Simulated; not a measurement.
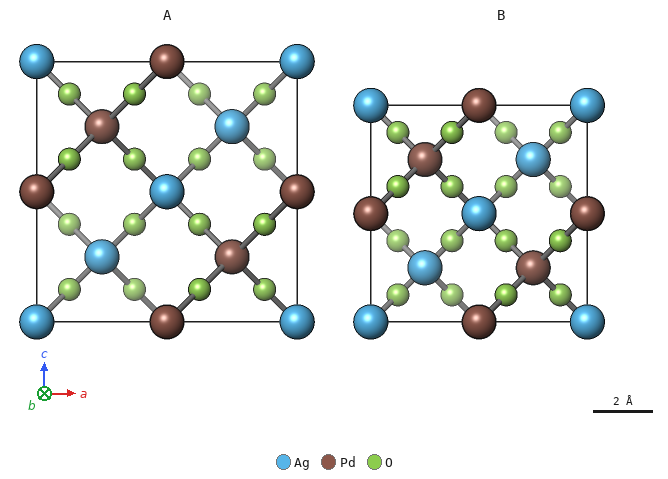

Two geometries of solid AgPdO2 (built on the KAlO2 type) (coarse preliminary run), drawn at one scale. One is the start of a relaxation, the other its converged end. A ball-and-stick model of the conventional cell (4 times the calculation's cell), seen along the b axis. Lengths and directions refer to the drawn axes.

All numbers below come from an electronic-structure code, DFT PBE, scalar-relativistic, plane waves, PAW. Set-up: plane-wave cutoff 420 eV; k-point mesh 4 × 4 × 4; occupations gaussian; smearing width 0.1 eV; no spin polarisation; cell and atoms relaxed; force threshold 0.04 eV/Å; at most 70 steps.

**Which geometry has the lower energy?**

Structure A is the relaxed one. Case: KAlO2 type (Fd-3m, No. 227). Over 7 accepted moves (9 points after the start) the energy falls by 2203 meV per atom. All forces vanish by symmetry, so only the cell relaxes. Pressure: 128.15 GPa at the start and 0.16 GPa at the end. At 2 points the geometry stayed and the basis and grid were re-selected for the new cell (energy shift of 169 meV per atom at most each time). The atoms keep their places relative to the cell (all moves are under 0.005 Å). The drawn cell changes as follows: a = b = c 7.346 → 8.833 Å (+20.2 %); the volume changes by +73.8 %. Some distances before and after: O–Pd 1.591 → 1.912 Å. The space group stays Fd-3m (No. 227).

Time and hardware: the PBE cell relaxation behind this (8 atoms in its input) took 48 s of wall time on one thread of Arm Neoverse V1, with a peak memory of 0.46 GiB. Command: `dft run input.yaml --threads 1 --pin off --max-ram 2560MiB --backend cpu --events-out ev --progress --plain --runs-dir out`. The host was shared with other jobs. The program was a development build.
